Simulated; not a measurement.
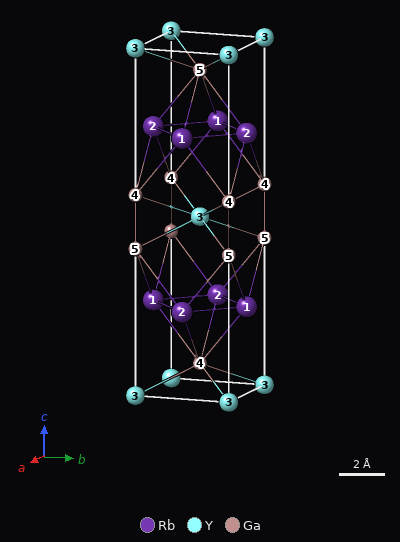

*The input geometry (ball-and-stick view of the cell 2 times as large as that of the calculation, set on its symmetry axes, seen slightly off an axis; atoms are numbered from 1 in the order of the input). An atom can appear more than once, as a periodic image.*

Near neighbours in the periodic cell (some may lie outside the picture): Rb has 4 Ga at 3.57 Å and 4 Rb at 3.20 Å; Y has 8 Ga at 3.43 Å; Ga has 1 Ga at 2.48 Å, 4 Rb at 3.57 Å and 4 Y at 3.43 Å.

# Single-point calculation of Rb2YGa2

The run: single-point calculation of Rb2YGa2 (I4/mmm, 5 atoms in the cell). Method and program: DFT, PBE, plane waves, PAW, no spin polarisation.

The structure was built on a prototype by a generator; it need not be a known phase. Figures and captions count atoms from 1; the log counts them from 0 in places.

Input
```yaml
crystal:
  lattice:
    - [-2.2624117307, 2.2624117307, 8.0061097517]
    - [2.2624117307, -2.2624117307, 8.0061097517]
    - [2.2624117307, 2.2624117307, -8.0061097517]
  atoms:
    - { symbol: Rb, position: [0.25, 0.75, 0.5] }
    - { symbol: Rb, position: [0.75, 0.25, 0.5] }
    - { symbol: "Y", position: [0.0, 0.0, 0.0] }
    - { symbol: Ga, position: [0.5774106989, 0.5774106989, 0.0] }
    - { symbol: Ga, position: [0.4225893011, 0.4225893011, 0.0] }
basis:
  ecutwfc: 420
kpoints:
  mp_grid: { grid: [12, 12, 12] }
hamiltonian:
  xc: pbe
scf:
  occupations: { method: gaussian, width: 0.1 }
  n_extra_bands: 4
output:
  forces: true
  eigenvalues: true
  stress: true
```

Machine: 1 thread of Arm Neoverse V2, 24 GiB of memory available, shared host.

Run as:
```bash
dft run input.yaml --threads 1 --pin off --max-ram 2560MiB --backend cpu --events-out ev --progress --plain --runs-dir out
```

What the program printed
```
basis.fft_grid_basis auto: the FFT boxes are laid along the combinations [[1, 0, 1], [0, 1, 1], [0, 0, 1]] of the cell's own vectors, 4.525, 4.525 and 8.622 Å long. The dense box has 32×32×60 points. Along the cell's own vectors, as sized, it would have 60×60×60, 3.52 times as many. Of the 16 symmetry operations that the crystal satisfies within crystal.symmetry.tolerance (time reversal apart; of a slab, those that keep its plane) the dense box along the cell's own vectors carries 16, and the one as laid loses 12 of those. basis.fft_grid_basis: typed keeps the cell's own vectors: state it where this run's energies or levels are differenced outside the engine with another run's, or held beside a run that keeps those vectors.
scf.n_extra_bands = 4 over 28 filled bands (N_el = 55.0): the run solves 32 bands
Engine: dft, aarch64-unknown-linux-gnu
Pseudopotentials: kind: paw
Pseudopotential: Rb, paw, valence charge 9, recommended cutoff 420 eV (normal), Rb.paw
Pseudopotential: Y, paw, valence charge 11, recommended cutoff 420 eV (normal), Y.paw
Pseudopotential: Ga, paw, valence charge 13, recommended cutoff 420 eV (normal), Ga.paw
Functional definition: PBE
  parameter kappa = 0.804
  parameter beta = 0.06672455060314922
  exchange = pbe_x(kappa = kappa, mu = beta*pi^2/3)
  correlation = pbe_c(beta = beta)
Crystal: 5 atoms, lattice volume = 163.917 Å³
Basis set: ecut = 420 eV, 3211 PW (Γ), FFT grids on a1+a3, a2+a3, a3, exchange–correlation on 64×64×120 points (8 copies of the dense FFT grid, shifted against one another)
Bands: 32, of which v1, the nominal top of the filled ones, is band 28 counted from 1 (27 counted from 0)
Symmetry: 16 space group operations
Space group: I4/mmm (ITA 139), of the structure as read, at distance tolerance 5.5e-5 Å
k-points: 163 of 1728
Non-local potential: Rb, projectors of the file, l = 0: 3, l = 1: 2, l = 2: 2
Non-local potential: Y, projectors of the file, l = 0: 3, l = 1: 2, l = 2: 2, l = 3: 1
Non-local potential: Ga, projectors of the file, l = 0: 2, l = 1: 2, l = 2: 3, l = 3: 1
PAW form: soft (Blöchl's): semilocal exchange-correlation on the pseudo side does not see the compensation charge
PAW one-centre angular grid: Rb, 110 points (default); XC on 64 Gauss nodes
PAW one-centre angular grid: Y, 590 points (default); XC on 64 Gauss nodes
PAW one-centre angular grid: Ga, 590 points (default); XC on 64 Gauss nodes
Initial density: superposition of atomic densities (neutral atoms: chi_scale 0, normalization atom), corrected by the library's trained network
Initial wavefunctions: pseudopotential atomic-orbital guess
Functional: x = pbe(κ = 0.804, μ = 0.2195149727645171), c = pbe(β = 0.06672455060314922)
SCF iter   1: F=—  HF=-17948.085688 eV  |F-HF|=—  |Δ(HF+E_count)|=         —  Δρ=2.60e-3  dr2=2.94e-2  ethr=1.77e-3  ⟨swp⟩=7.7  Hψ=22312  notcnv=0
preconditioner: auto → Kerker (q_TF=auto, 2.274 Å⁻¹)  [metal: Δε(μ)=0.001 eV  Ē_g=11.999 eV  σ=0.100 eV  W_gap=0.01  n_scr=32 (ndim 8)  ℏωp=19.0 eV  f_vac=0.000  D(μ)=5.29/eV (n_scr^D=42)]
SCF iter   2: F=—  HF=-17948.083374 eV  |F-HF|=—  |Δ(HF+E_count)|=   2.31e-3  Δρ=1.53e-3  dr2=1.21e-2  ethr=5.34e-5  ⟨swp⟩=2.0  Hψ=8075  notcnv=0
SCF iter   3: F=—  HF=-17948.082131 eV  |F-HF|=—  |Δ(HF+E_count)|=   1.24e-3  Δρ=6.07e-4  dr2=7.66e-4  ethr=2.20e-5  ⟨swp⟩=3.0  Hψ=9799  notcnv=0
SCF iter   4: F=—  HF=-17948.081942 eV  |F-HF|=—  |Δ(HF+E_count)|=   1.90e-4  Δρ=3.27e-4  dr2=2.84e-4  ethr=1.39e-6  ⟨swp⟩=2.0  Hψ=8397  notcnv=0
SCF iter   5: F=—  HF=-17948.081929 eV  |F-HF|=—  |Δ(HF+E_count)|=   1.26e-5  Δρ=1.69e-4  dr2=9.31e-5  ethr=5.17e-7  ⟨swp⟩=2.0  Hψ=8701  notcnv=0
SCF iter   6: F=—  HF=-17948.081946 eV  |F-HF|=—  |Δ(HF+E_count)|=   1.66e-5  Δρ=8.30e-5  dr2=3.01e-5  ethr=1.69e-7  ⟨swp⟩=2.5  Hψ=7713  notcnv=0
SCF iter   7: F=—  HF=-17948.081949 eV  |F-HF|=—  |Δ(HF+E_count)|=   3.29e-6  Δρ=3.27e-5  dr2=8.84e-6  ethr=5.47e-8  ⟨swp⟩=2.0  Hψ=6814  notcnv=0
SCF iter   8: F=—  HF=-17948.081948 eV  |F-HF|=—  |Δ(HF+E_count)|=   5.64e-7  Δρ=1.01e-5  dr2=1.26e-6  ethr=1.61e-8  ⟨swp⟩=2.0  Hψ=5611  notcnv=0
SCF iter   9: F=-17948.081948 eV  HF=-17948.081948 eV  |F-HF|=2.17e-8  |Δ(HF+E_count)|=   1.52e-7  Δρ=1.98e-6  dr2=3.18e-8  ethr=1.82e-10  ⟨swp⟩=5.1  Hψ=22859  notcnv=0
SCF 1 converged in 9 iterations: F = -17948.081948 eV  dr2 = 3.18e-8
  greatest PAW one-centre occupation: 0.994 electrons in one spin orbital (limit 2), on the Ga atom at site 4 (counted from 0), in its partial waves of l = 2
SCF converged after 9 iterations
Free energy (F): -17948.081948 eV
Harris-Foulkes:  -17948.081948 eV  (|F-HF|=2.17e-8)
Internal energy: -17948.053450 eV  (E = F + TS)
E sigma→0 (E₀):  -17948.067699 eV
Entropy (-TS):   -0.028499 eV (-5.700 meV/atom)
Fermi energy:    6.904748 eV
--- Per-component energies (eV) ---
  E_band       = -425.582667
  E_kinetic    = 917.652181
  E_local      = -6322.467802  (includes V_loc(G=0)·N_el)
  E_nonlocal   = 1240.009771
  E_hartree    = 2632.277694
  E_xc         = -571.479124
  E_vxc        = -586.983104  (∫ρ·V_xc dr)
  E_paw        = -12032.333496  (= ΣΔE_a)
  E_vpaw       = -938.347612  (= ΣTr[D̂ρ^β])
  E_aug_tail   = -0.000216  (compensation charges beyond the density's cutoff)
  E_ewald      = -3811.712458
  E_smearing   = -0.028499  (= −TS)
  E_closure    = -0.000000  (closes the sum)
  Σ components = -17948.081948   (vs F -17948.081948, Δ=0.00e0)
--- Forces (eV/Å), atoms counted from 1 ---
  atom   1  Rb     0.00000000    -0.00000000     0.00000000
  atom   2  Rb     0.00000000    -0.00000000     0.00000000
  atom   3  Y      0.00000000     0.00000000     0.00000000
  atom   4  Ga    -0.00000000    -0.00000000     0.00502861
  atom   5  Ga    -0.00000000    -0.00000000    -0.00502861
  max |Σ_I F_I| component: 8.63e-17 eV/Å
--- Stress (GPa, compression-positive) ---
       -0.002982       0.000000       0.000000
        0.000000      -0.002982       0.000000
        0.000000      -0.000000       0.011335
  P = ⅓ Tr σ = 0.0018 GPa (0.018 kbar)
--- Band table (eV; the first three rows and the last of 163) ---
  k-point 0: bands = ["-36.8286", "-21.9742", "-21.4268", "-16.8683", "-16.6579", "-16.6579", "-7.3887", "-7.2565", "-7.2565", "-7.2100", "-7.2066", "-7.1804", "-7.1745", "-7.0889", "-7.0889", "-6.9963", "-6.7641", "-6.7641", "-5.9780", "-5.2735", "-5.0617", "-5.0617", "-0.2257", "2.9224", "5.0479", "6.9065", "7.3957", "7.6149", "7.6149", "8.0128", "8.0128", "8.1453"]
  k-point 1: bands = ["-36.8285", "-21.9562", "-21.4454", "-16.8679", "-16.6595", "-16.6594", "-7.3887", "-7.2571", "-7.2569", "-7.2098", "-7.2056", "-7.1808", "-7.1740", "-7.0901", "-7.0840", "-6.9971", "-6.7920", "-6.6563", "-5.9528", "-5.2952", "-5.2351", "-5.0471", "-0.1459", "2.9437", "5.1779", "6.8456", "6.9563", "7.0517", "7.8371", "8.1096", "8.1428", "8.3747"]
  k-point 2: bands = ["-36.8282", "-21.9064", "-21.4955", "-16.8671", "-16.6639", "-16.6633", "-7.3888", "-7.2585", "-7.2581", "-7.2095", "-7.2028", "-7.1819", "-7.1724", "-7.0938", "-7.0782", "-7.0014", "-6.8638", "-6.3443", "-5.8828", "-5.6784", "-5.3536", "-5.0071", "0.0663", "3.0110", "5.4157", "6.0781", "6.5351", "7.4213", "7.4252", "8.1887", "8.3879", "8.7959"]
  k-point 162: bands = ["-36.8286", "-21.9743", "-21.4268", "-16.8682", "-16.6579", "-16.6579", "-7.3905", "-7.2651", "-7.2651", "-7.2100", "-7.2043", "-7.1804", "-7.1768", "-7.0736", "-7.0736", "-6.9949", "-6.7710", "-6.7710", "-5.9830", "-5.2734", "-5.0615", "-5.0615", "-0.0673", "2.3339", "6.1976", "6.7481", "7.3193", "7.3393", "7.6819", "7.6819", "7.9741", "7.9741"]
```

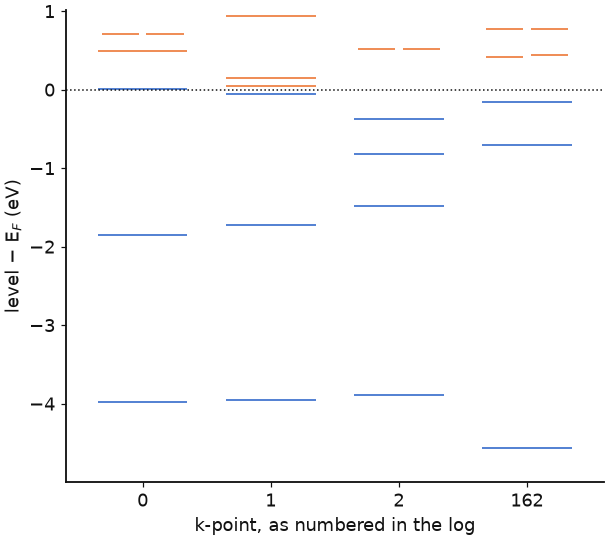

*Kohn–Sham levels near the Fermi level (dotted) at the few k-points that the log prints; levels within 0.02 eV of each other stand side by side.*

The system is metallic on the full mesh.

Results in brief

```json
{"quantity": "outcome", "value": "converged"}
{"quantity": "space group (tolerance 0.01 Å)", "value": "I4/mmm (139)"}
{"quantity": "electrons treated", "value": "55"}
{"quantity": "free energy", "value": "−17948.0819 eV"}
{"quantity": "Fermi energy", "value": "6.905 eV"}
{"quantity": "gap on the k-point mesh", "value": "none (metallic)"}
{"quantity": "pressure", "value": "0.00 GPa"}
{"quantity": "largest force (length of the vector)", "value": "0.005 eV/Å"}
{"quantity": "wall time", "value": "43 s"}
{"quantity": "peak memory", "value": "0.81 GiB"}
```

Remarks

Settings chosen away from the usual ones: scf.n_extra_bands set to 4.
